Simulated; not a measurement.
# C3H8AlF2N: molecular dynamics, part 2 of 3

Purpose: to follow the molecule's vibrations and see whether its bonds hold. The start is relaxed first. Runs: 120 steps of 2.5 fs under a Nosé-Hoover thermostat at 200 K; 166 steps of 0.5 fs under a Nosé-Hoover thermostat at 700 K; 166 steps of 0.5 fs under a Langevin thermostat at 300 K. SMILES of the start: C[NH][AlH][CH](F)CF.

RHF/STO-3G.

## (7) Snapshots as a file

Extended XYZ, with forces in eV/Å:

```xyz
15
time_fs=42.5 T=9330 dE=16.2043
C    -1.971    0.196    0.282    1.183    3.239    0.779
N    -1.016    0.862    1.103   -1.508   -0.731   -0.815
Al    0.369   -0.223    1.037    1.868   -0.267    0.823
C     0.738   -1.394   -0.454    0.590    0.116   -0.423
F     1.307   -2.629   -0.169   -0.147   -0.258    0.060
C     1.881   -0.413   -0.907   -7.014    5.544   -7.026
F     1.716    0.633    0.048   -0.114   -0.286   -0.005
H    -4.532   12.896   -2.148    0.010   -0.041    0.009
H    -1.737    0.334   -0.790   -0.136   -0.861    0.429
H    -2.967    0.482    0.544   -1.356   -0.420   -0.052
H    -1.379    1.176    2.034   -0.001   -0.589   -0.945
H     0.969   -0.455    2.361    0.039   -0.143   -0.095
H     0.009   -1.516   -1.265    0.050    0.046    0.157
H     1.622    0.293   -2.306    1.534   -3.606    7.025
H     2.816   -0.780   -0.843    5.000   -1.744    0.080
15
time_fs=85.0 T=30945 dE=23.3468
C    -2.165    0.126    0.347    0.853    1.275    1.753
N    -1.075    0.599    0.995   -5.869   -1.202   -2.421
Al    0.503   -0.238    1.105    4.480   -1.560   -1.672
C     0.791   -1.396   -0.413   -1.444    2.464   -0.785
F     1.315   -2.659   -0.193    0.413   -0.553   -0.140
C     1.688   -0.314   -0.957    2.617   -2.870   -2.213
F     1.722    0.651    0.042   -1.439    2.097    2.690
H    -5.673   18.433   -3.213    0.006   -0.016    0.003
H    -2.034   -0.668   -0.482   -0.235    1.506    1.701
H    -3.271    0.481    0.648    3.372   -0.896   -1.153
H    -1.321    1.293    1.704   -0.349    0.594    0.476
H     1.155   -0.302    2.417   -0.693    0.295    0.391
H    -0.009   -1.458   -1.167   -0.590   -1.112    0.435
H     1.729    0.124   -1.964   -0.690   -0.179    0.951
H     5.156   -1.492   -0.768   -0.434    0.158   -0.014
15
time_fs=127.5 T=624 dE=48.8695
C    -2.150    0.211    0.402    2.193    2.021    2.461
N    -1.154    0.668    1.188   -2.704   -1.157   -2.457
Al    0.491   -0.172    1.232   -1.041   -1.278    0.009
C     0.721   -1.516   -0.419   -1.072   -1.503    0.352
F     1.467   -2.657   -0.135    0.309    1.490    0.365
C     0.927   -0.190   -0.843   -0.627    0.108   -1.428
F     1.730    0.420    0.159    2.230    1.225    0.884
H    -5.683   18.538   -3.241    0.007   -0.013   -0.003
H    -1.842   -2.905   -1.949    0.093    0.237    0.196
H    -4.930    1.832    0.337    1.030   -0.536    0.081
H    -1.313    1.502    1.789   -0.300   -0.229   -0.191
H     0.965   -0.539    2.562    0.197    0.038    0.011
H    -0.182   -1.834   -0.943   -0.280   -0.416   -0.285
H     6.486    3.546  -12.124   -0.003    0.002    0.015
H    10.364   -3.212   -0.578   -0.034    0.010   -0.011
15
time_fs=172.5 T=860 dE=49.7033
C    -1.651   -0.183    0.187   -2.836   -1.518   -2.532
N    -1.190    0.574    1.048    0.765    1.655    1.409
Al    0.410   -0.301    1.222    1.611   -0.908    0.384
C     0.565   -1.499   -0.371    0.114    0.108   -0.022
F     1.548   -2.434   -0.043    0.207    0.210    0.124
C     0.977   -0.187   -0.984    0.406   -0.273   -0.258
F     1.746    0.323    0.127   -0.595    0.120    0.085
H    -5.651   18.465   -3.247   -0.007   -0.026    0.024
H    -1.326   -3.420   -2.244    0.170    0.357    0.322
H    -8.854    9.482    5.985    0.012    0.018   -0.026
H    -1.759    1.323    1.481    0.368    0.231    0.393
H     0.944   -0.539    2.557   -0.089    0.087    0.139
H    -0.220   -1.996   -0.967   -0.103   -0.063   -0.046
H     6.597    3.652  -12.337    0.002   -0.014    0.028
H    10.276   -3.196   -0.627   -0.025    0.016   -0.021
15
time_fs=215.0 T=415 dE=59.9222
C    -1.813   -0.195    0.091    0.485   -0.170   -0.163
N    -1.178    0.499    0.932   -0.020   -0.413   -0.596
Al    0.507   -0.439    1.217    0.446    1.544    2.421
C     0.416   -1.453   -0.301   -0.888    0.425    0.496
F     1.416   -2.414   -0.117   -0.016   -3.006   -1.048
C     0.978   -0.365   -1.058    0.792    0.296   -1.234
F     1.643    0.351    0.125   -0.847    1.653    0.031
H    -5.683   18.375   -3.154   -0.013   -0.025    0.032
H    -4.707   -5.539   -4.345    0.018    0.015   -0.013
H    -9.704   10.788    6.639    0.013    0.025   -0.032
H    -1.616    1.312    1.398    0.105   -0.147   -0.008
H     0.825   -0.186    2.630   -0.058   -0.182    0.101
H     9.501    4.038    4.703    0.007   -0.072   -0.054
H     6.588    3.601  -12.254   -0.018   -0.015    0.013
H    10.175   -3.072   -0.624   -0.007    0.072    0.054
15
time_fs=257.5 T=369 dE=56.2357
C    -1.516   -0.334   -0.055    0.147   -0.088   -0.187
N    -1.149    0.401    0.885   -0.106   -0.344    0.090
Al    0.619   -0.294    1.361    0.311   -0.002    0.271
C     0.868   -1.441   -0.067    0.158    0.091    0.166
F     0.964   -2.770   -0.407   -0.634    0.418    0.226
C     1.218   -0.462   -0.949    0.346    0.200   -0.356
F     1.261    0.692    0.097   -0.140   -0.210   -0.168
H    -5.759   18.232   -2.970   -0.014   -0.027    0.035
H    -4.842   -5.635   -4.587    0.018    0.015   -0.012
H    -9.635   10.940    6.461    0.014    0.027   -0.035
H    -1.709    1.149    1.316   -0.060   -0.034   -0.022
H     0.811    0.016    2.784   -0.022   -0.032   -0.018
H    10.414    4.190    4.912   -0.003   -0.077   -0.059
H     6.487    3.519  -12.182   -0.018   -0.015    0.012
H    10.147   -2.665   -0.320    0.003    0.077    0.059
15
time_fs=300.0 T=207 dE=55.6190
C    -1.343   -0.440   -0.175    1.092   -0.535   -0.095
N    -1.138    0.196    0.913    0.254   -0.162    0.135
Al    0.656   -0.250    1.396   -0.482    0.537    0.088
C     0.820   -1.365   -0.070   -0.972   -0.294    0.140
F     0.754   -2.696   -0.366   -0.069    0.047   -0.135
C     1.317   -0.418   -0.945   -0.179    0.280   -0.272
F     1.268    0.715    0.059    0.258    0.108    0.163
H    -5.881   18.003   -2.673   -0.016   -0.030    0.039
H    -4.710   -5.527   -4.711    0.019    0.016   -0.013
H    -9.514   11.171    6.164    0.016    0.030   -0.039
H    -1.924    0.743    1.300    0.036    0.029    0.001
H     0.976    0.054    2.795    0.062   -0.010   -0.026
H    10.486    3.554    4.437   -0.007   -0.118   -0.090
H     6.330    3.392  -12.077   -0.019   -0.016    0.013
H    10.170   -1.968    0.211    0.007    0.118    0.090
```

Reading of run 1. The run blows up, reaching 84982 K, so it describes no real motion.

## (8) Run 2

166 steps of 0.5 fs under a Nosé-Hoover thermostat at 700 K, starting from the last frame of an earlier run, with new velocities.

input.yaml

```yaml
crystal:
  periodic: [false, false, false]
  atoms:
    - { symbol: C, position_ang: [-1.342918, -0.440285, -0.174738] }
    - { symbol: "N", position_ang: [-1.137651, 0.196404, 0.913136] }
    - { symbol: Al, position_ang: [0.655782, -0.249643, 1.396334] }
    - { symbol: C, position_ang: [0.820294, -1.364568, -0.070444] }
    - { symbol: F, position_ang: [0.75372, -2.695841, -0.366293] }
    - { symbol: C, position_ang: [1.316732, -0.4184, -0.944791] }
    - { symbol: F, position_ang: [1.267953, 0.714509, 0.058973] }
    - { symbol: H, position_ang: [-5.881087, 18.002504, -2.672622] }
    - { symbol: H, position_ang: [-4.710418, -5.527517, -4.710885] }
    - { symbol: H, position_ang: [-9.51382, 11.170971, 6.164256] }
    - { symbol: H, position_ang: [-1.923622, 0.742755, 1.300467] }
    - { symbol: H, position_ang: [0.975671, 0.053601, 2.795083] }
    - { symbol: H, position_ang: [10.485873, 3.553469, 4.436739] }
    - { symbol: H, position_ang: [6.329796, 3.391657, -12.076819] }
    - { symbol: H, position_ang: [10.169835, -1.968085, 0.211057] }
basis:
  gaussian: { orbitals: STO-3G }
hamiltonian:
  xc: hf
md:
  timestep: 0.5
  n_steps: 166
  ensemble: nvt_nose_hoover
  temperature: 700.0
  initial_velocities: maxwell_boltzmann
  seed: 786973
scf:
  lower_state_search: "off"
```

On the command line:

```sh
dft run input.yaml --threads 1 --pin off --max-ram 2048MiB --backend cpu --events-out ev --progress --plain --runs-dir out
```

What it wrote, shortened:

```text
Warning: RAYON_NUM_THREADS=1 ignored (pool sized by the plan → 1); use --threads N
[...]
Functional definition: HF
[...]
666 factors; integrals over basis functions are off by at most 1.9e-5 eV
[...]
mean field -16428.40624841 eV, -603.7327940553 hartree, gradient 3.2e-6 eV, S^2 0.000000; 0 other end points of the search recorded, 0 dependent functions left out
[...]
reference -16428.40624841 eV, -603.7327940553 hartree; 32, 32 occupied and 15, 15 virtual orbitals, 666 factors
[...]
md step    60: t =    30.00 fs  T =   938.7 K  F+E_penalty+E_count = -16428.81996936 eV  E_kin = 1.577387 eV  conserved = -16427.22947109 eV  (33 SCF iters)
[...]
md step    80: t =    40.00 fs  T =  1090.7 K  F+E_penalty+E_count = -16429.10987276 eV  E_kin = 1.832717 eV  conserved = -16427.22887806 eV  (32 SCF iters)
md step    81: t =    40.50 fs  T =  1076.0 K  F+E_penalty+E_count = -16429.08799706 eV  E_kin = 1.808098 eV  conserved = -16427.22925124 eV  (32 SCF iters)
```

## (9) The log goes on: dynamics from the last frame of an earlier run

The log, continued, shortened:

```text
md step    82: t =    41.00 fs  T =  1064.3 K  F+E_penalty+E_count = -16429.07106100 eV  E_kin = 1.788381 eV  conserved = -16427.22963920 eV  (32 SCF iters)
[...]
md step   103: t =    51.50 fs  T =  1101.5 K  F+E_penalty+E_count = -16429.19010221 eV  E_kin = 1.851019 eV  conserved = -16427.22854553 eV  (35 SCF iters)
[...]
Atom 12 at    10.154471     1.513465     2.373735 Å, force     0.438590    -6.914991     5.210158 eV/Å
Atom 13 at     5.395573     0.272291   -12.198174 Å, force    -0.025418    -0.004378     0.028905 eV/Å
Atom 14 at    10.221163     0.461887     3.166066 Å, force    -0.438625     6.915019    -5.210129 eV/Å
Dipole moment:    -0.393852     0.691667     1.476564 e Å
Checks for a lower state left out: stability, starts, cluster_reference, orbital_swaps, neighbouring_geometries, increment
```

Run time: 5.1 min. Hardware: 1 thread of Arm Neoverse N1, shared host; peak memory 0.11 GiB.

## (10) Frames and traces

One step in 12; energies are changes from step 0:

| time (fs) | T (K) | potential energy change (meV/atom) | conserved energy change (meV/atom) |
| --- | --- | --- | --- |
| 0.0 | 700 | 0.0 | 0.00 |
| 6.0 | 653 | 5.3 | 0.02 |
| 12.0 | 713 | -1.4 | 0.02 |
| 18.0 | 962 | -29.1 | 0.01 |
| 24.0 | 1265 | -63.4 | -0.05 |
| 30.0 | 939 | -27.6 | 0.03 |
| 36.0 | 1252 | -63.9 | -0.11 |
| 42.0 | 1036 | -41.5 | 0.00 |
| 48.0 | 1036 | -43.5 | 0.01 |
| 54.0 | 1236 | -68.7 | -0.02 |
| 60.0 | 1335 | -83.8 | 0.00 |
| 66.0 | 1388 | -95.0 | -0.05 |
| 72.0 | 1503 | -114.3 | 0.04 |
| 78.0 | 2456 | -231.9 | 0.13 |
| 83.0 | 7381 | -808.2 | 1.05 |

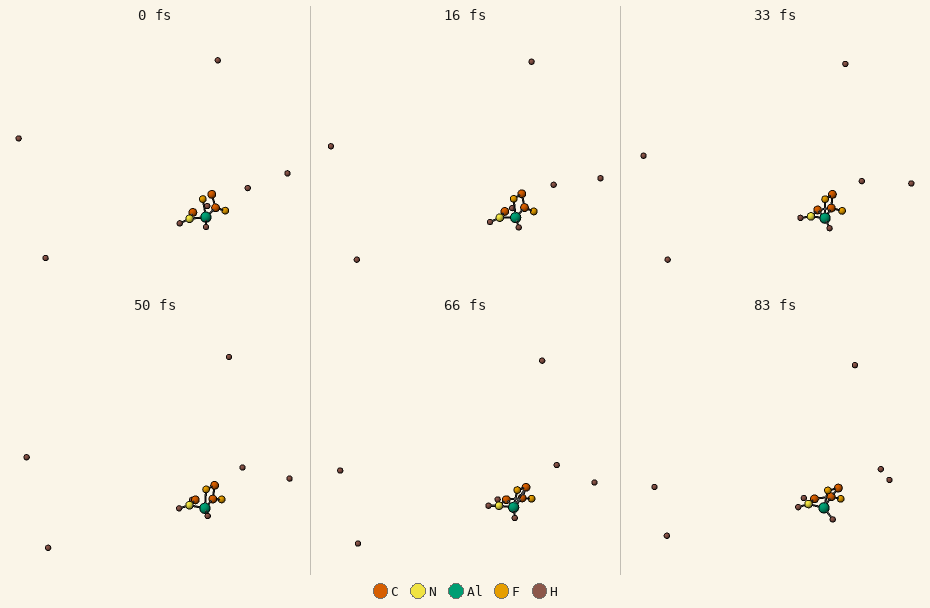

The system at six times, viewed from a free direction. Sticks join atoms within a bonding distance in each frame.

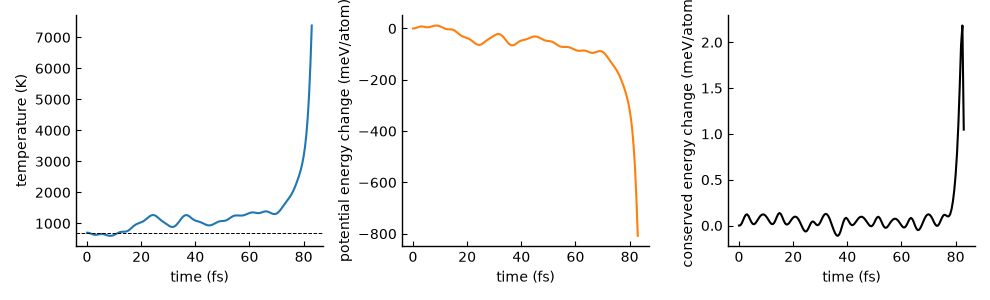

Traces against time; each panel has its own scale. The dashed line is the set temperature.

Bonds that form or break, judged by distance (formed within 1.15 times the sum of covalent radii and held on average over 12 fs, broken when stretched by half; pairs already stretched at the start don't count as bonds):

| time (fs) | bond | event |
| --- | --- | --- |
| 24.0 | C1–C4 | forms |
| 65.0 | C1–Al3 | forms |

## (11) Positions and forces

Positions (Å) and forces (eV/Å):

```xyz
15
time_fs=12.0 T=713 dE=-0.0208
C    -1.221   -0.480   -0.209    1.141   -0.485   -0.194
N    -1.091    0.241    0.862    0.346   -0.633    0.518
Al    0.591   -0.292    1.388    0.947    1.606    0.527
C     0.794   -1.336   -0.103   -1.952   -0.046   -0.390
F     0.623   -2.682   -0.343    0.398    0.847   -0.595
C     1.386   -0.365   -0.946   -0.210    0.043    0.438
F     1.367    0.744    0.087   -0.488   -1.588    0.220
H    -6.159   17.534   -2.376   -0.017   -0.033    0.042
H    -4.633   -4.958   -4.252    0.021    0.015   -0.015
H    -9.612   10.958    6.173    0.017    0.033   -0.042
H    -1.921    0.685    1.287    0.065    0.092   -0.450
H     1.076   -0.209    2.775   -0.247    0.163   -0.074
H    10.449    3.931    4.314   -0.005   -0.114   -0.071
H     6.280    2.977  -12.169   -0.021   -0.015    0.015
H    10.165   -2.288    0.467    0.005    0.114    0.071
15
time_fs=23.5 T=1247 dE=-0.9206
C    -0.983   -0.572   -0.257   -0.825   -0.433   -0.472
N    -1.016    0.224    0.829    0.297   -0.595   -1.350
Al    0.565   -0.266    1.404    0.864    0.719    2.883
C     0.567   -1.277   -0.159   -0.839    1.000    0.268
F     0.519   -2.632   -0.363    0.223    0.095   -1.016
C     1.433   -0.321   -0.910    0.086   -1.017    0.455
F     1.437    0.683    0.126    0.062    0.129   -0.313
H    -6.447   17.043   -2.036   -0.019   -0.036    0.047
H    -4.533   -4.393   -3.830    0.022    0.014   -0.017
H    -9.685   10.796    6.126    0.019    0.036   -0.047
H    -1.871    0.776    0.928    0.076    0.011    0.330
H     1.011   -0.270    2.831    0.055    0.090   -0.785
H    10.406    4.145    4.104   -0.004   -0.118   -0.059
H     6.205    2.561  -12.239   -0.021   -0.014    0.017
H    10.168   -2.446    0.804    0.004    0.118    0.059
15
time_fs=35.5 T=1219 dE=-0.9015
C    -0.957   -0.644   -0.362   -2.227    1.240    0.077
N    -0.934    0.178    0.702   -2.068    1.975    0.535
Al    0.571   -0.206    1.503    0.897   -0.794   -0.265
C     0.414   -1.228   -0.185    2.959   -1.063    1.348
F     0.429   -2.557   -0.452    0.550   -1.557   -1.027
C     1.472   -0.385   -0.818    0.468   -0.812   -0.288
F     1.515    0.630    0.156    0.133    0.899    0.303
H    -6.772   16.483   -1.620   -0.021   -0.041    0.054
H    -4.399   -3.786   -3.415    0.024    0.013   -0.018
H    -9.735   10.676    6.013    0.021    0.041   -0.054
H    -1.719    0.830    0.790   -0.197    0.011    0.233
H     1.227   -0.191    2.859   -0.518    0.099   -0.917
H    10.357    4.207    3.806   -0.004   -0.132   -0.051
H     6.099    2.109  -12.289   -0.022   -0.013    0.019
H    10.176   -2.449    1.235    0.004    0.132    0.051
15
time_fs=47.5 T=1013 dE=-0.6106
C    -1.140   -0.574   -0.422    3.902    0.359    2.093
N    -1.000    0.272    0.613    0.178    0.323    2.002
Al    0.591   -0.177    1.542   -0.746    0.098   -2.516
C     0.519   -1.291   -0.075   -2.144   -0.349   -1.646
F     0.375   -2.573   -0.604    0.820    0.143    0.902
C     1.571   -0.506   -0.750   -0.291    0.840    0.638
F     1.595    0.618    0.199   -0.506   -1.272   -0.101
H    -7.122   15.873   -1.133   -0.025   -0.050    0.066
H    -4.233   -3.168   -3.030    0.025    0.012   -0.021
H    -9.755   10.614    5.828    0.025    0.050   -0.066
H    -1.794    0.882    0.860   -0.196    0.020   -0.439
H     1.319    0.019    2.859   -1.019   -0.163   -0.933
H    10.302    4.086    3.442   -0.003   -0.161   -0.043
H     5.963    1.646  -12.312   -0.024   -0.011    0.021
H    10.189   -2.271    1.730    0.003    0.161    0.043
15
time_fs=59.5 T=1317 dE=-1.2209
C    -0.964   -0.490   -0.311   -1.392   -0.469   -1.220
N    -1.052    0.401    0.694    2.744   -1.833   -0.406
Al    0.546   -0.152    1.435   -2.055    0.763    2.192
C     0.434   -1.334   -0.103    1.834    2.111   -1.077
F     0.373   -2.602   -0.703   -0.161    1.139    1.336
C     1.649   -0.572   -0.646   -1.327   -1.794   -0.237
F     1.642    0.543    0.241   -0.206    0.532    0.172
H    -7.499   15.207   -0.565   -0.032   -0.065    0.087
H    -4.037   -2.546   -2.680    0.029    0.011   -0.022
H    -9.741   10.623    5.554    0.032    0.065   -0.087
H    -1.908    0.968    0.641    0.468    0.170    0.491
H     0.884    0.168    2.878    0.091   -0.621   -1.253
H    10.245    3.745    3.027   -0.002   -0.225   -0.030
H     5.797    1.177  -12.305   -0.024   -0.009    0.024
H    10.205   -1.874    2.274    0.002    0.225    0.030
15
time_fs=71.0 T=1389 dE=-1.5034
C    -0.902   -0.450   -0.300   -2.725    0.047   -1.696
N    -0.932    0.416    0.741   -3.371    1.702   -2.736
Al    0.440   -0.111    1.374    6.339   -1.605    5.879
C     0.444   -1.253   -0.254   -2.277   -1.422    0.990
F     0.366   -2.554   -0.708   -0.821   -0.144    0.091
C     1.656   -0.742   -0.552    3.696    1.943   -0.179
F     1.668    0.488    0.283   -0.138    0.107   -0.441
H    -7.891   14.503    0.075   -0.045   -0.095    0.128
H    -3.817   -1.954   -2.384    0.034    0.011   -0.022
H    -9.686   10.715    5.188    0.045    0.095   -0.128
H    -1.647    1.136    0.794   -0.473   -0.366   -0.224
H     0.845   -0.150    2.850   -0.238   -0.267   -1.689
H    10.191    3.129    2.605    0.003   -0.466    0.023
H     5.613    0.729  -12.269   -0.025   -0.007    0.026
H    10.223   -1.205    2.815   -0.003    0.466   -0.023
15
time_fs=83.0 T=7381 dE=-12.1232
C    -1.080   -0.405   -0.438    2.294    0.204    0.823
N    -0.964    0.493    0.596    0.497   -1.351    0.060
Al    0.515   -0.127    1.458   -0.310   -1.704   -0.828
C     0.405   -1.196   -0.325    1.017   -0.449   -0.172
F     0.303   -2.526   -0.706   -0.514    0.350    0.073
C     1.820   -0.800   -0.454   -3.570    0.124    0.633
F     1.695    0.457    0.305    0.915    1.363    0.330
H    -8.344   13.669    0.892   -0.087   -0.194    0.267
H    -3.543   -1.344   -2.110    0.148    0.052    0.052
H    -9.570   10.938    4.645    0.087    0.194   -0.267
H    -1.821    1.033    0.775    0.359    0.163    0.133
H     1.058   -0.752    2.749   -0.810    1.253   -1.133
H    10.155    1.514    2.374    0.439   -6.915    5.210
H     5.396    0.272  -12.198   -0.025   -0.004    0.029
H    10.221    0.462    3.166   -0.439    6.915   -5.210
```

On run 2: This run starts from the wreck of the unstable one, so it says nothing of the intended system. Against a set 700 K the second half averages 1670 K with a spread of 1102 K; the potential energy of that half lies 127 meV/atom under the start, so the atoms have moved to lower-lying arrangements, and the energy set free heats the cell. The conserved energy strays from its start by at most 2.18 meV/atom, 1.5 % of the mean kinetic energy, so a step of 0.5 fs is short enough over this time. The bonding pattern changes, first at 24.0 fs: C1–C4 forms.

## (12) Run 3

166 steps of 0.5 fs under a Langevin thermostat at 300 K, starting from the last frame of an earlier run, with new velocities.

input.yaml: that of step 8 with these lines changed.

```diff
@@ -25,6 +25,7 @@
   n_steps: 166
-  ensemble: nvt_nose_hoover
-  temperature: 700.0
+  ensemble: nvt_langevin
+  temperature: 300.0
   initial_velocities: maxwell_boltzmann
-  seed: 786973
+  seed: 408884
+  friction: 0.02
 scf:
```

On the command line:

```sh
dft run input.yaml --threads 1 --pin off --max-ram 2048MiB --backend cpu --events-out ev --progress --plain --runs-dir out
```

What it wrote, shortened:

```text
Warning: RAYON_NUM_THREADS=1 ignored (pool sized by the plan → 1); use --threads N
[...]
[... 1 set-up line as earlier in the session ...]
[...]
666 factors; integrals over basis functions are off by at most 1.9e-5 eV
[...]
mean field -16428.40624841 eV, -603.7327940553 hartree, gradient 3.2e-6 eV, S^2 0.000000; 0 other end points of the search recorded, 0 dependent functions left out
[...]
reference -16428.40624841 eV, -603.7327940553 hartree; 32, 32 occupied and 15, 15 virtual orbitals, 666 factors
[...]
md step    40: t =    20.00 fs  T =   643.5 K  F+E_penalty+E_count = -16429.07977887 eV  E_kin = 1.247721 eV  (33 SCF iters)
[...]
md step    60: t =    30.00 fs  T =   485.5 K  F+E_penalty+E_count = -16428.91916477 eV  E_kin = 0.941343 eV  (33 SCF iters)
[...]
md step    79: t =    39.50 fs  T =   510.4 K  F+E_penalty+E_count = -16429.24551676 eV  E_kin = 0.989680 eV  (32 SCF iters)
md step    80: t =    40.00 fs  T =   500.7 K  F+E_penalty+E_count = -16429.22553779 eV  E_kin = 0.970718 eV  (32 SCF iters)
```

## (13) The log goes on: dynamics from the last frame of an earlier run

The log, continued, shortened:

```text
md step    81: t =    40.50 fs  T =   468.9 K  F+E_penalty+E_count = -16429.20945083 eV  E_kin = 0.909214 eV  (32 SCF iters)
[...]
md step   102: t =    51.00 fs  T =   528.7 K  F+E_penalty+E_count = -16429.47998625 eV  E_kin = 1.025127 eV  (32 SCF iters)
[...]
md step   123: t =    61.50 fs  T =   495.4 K  F+E_penalty+E_count = -16429.74152453 eV  E_kin = 0.960470 eV  (33 SCF iters)
[...]
Atom 12 at    10.427161     1.139210     2.216950 Å, force    35.602176   158.325885    -9.168716 eV/Å
Atom 13 at     5.043457     3.324109   -10.308925 Å, force    -0.020617    -0.021727     0.009192 eV/Å
Atom 14 at    10.367982     0.876034     2.232190 Å, force   -35.602181  -158.325885     9.168716 eV/Å
Dipole moment:     0.084090     0.751142     0.817173 e Å
Checks for a lower state left out: stability, starts, cluster_reference, orbital_swaps, neighbouring_geometries, increment
```

Run time: 5.1 min. Hardware: 1 thread of Arm Neoverse N1, shared host; peak memory 0.11 GiB.

(Part 2 of 3 ends here.)
